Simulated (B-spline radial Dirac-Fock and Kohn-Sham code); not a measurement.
Protactinium in charge state +2 (Pa²⁺), configuration [Rn] 5f2 6d1. The calculation used independent-particle rates on relativistic LDA orbitals of the hole state (multipoles to L = 3), energies from Dirac–Fock ΔSCF (a radial B-spline solver). Widths ruled by Coster–Kronig decay come out up to twice the measured ones in this model.

A figure with this caption is to be made: «X-ray emission lines that fill an M3 (3p3/2) hole, as sticks. Lines at much lower energy are not shown. Multiplet splitting by the open shell is left out.» What will it show?

The strongest line is M3-N5 (Mγ) at 3.4690 keV with 55.5 % of the photons, then M3-N1 at 2.7889 keV (15 %), M3-O5 at 4.0876 keV (12 %), M3-N4 at 3.4290 keV (7.4 %), M3-O1 at 3.8680 keV (3.8 %). The hole has a width of 10.6 eV and a fluorescence yield of 0.0123.

The computed plot:

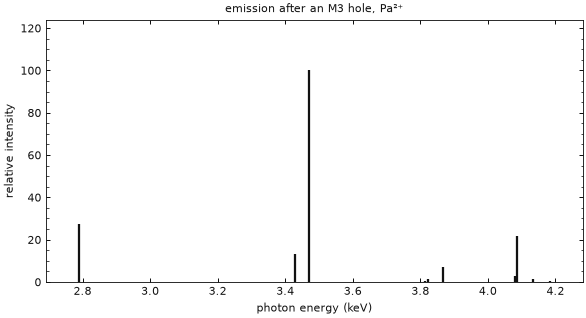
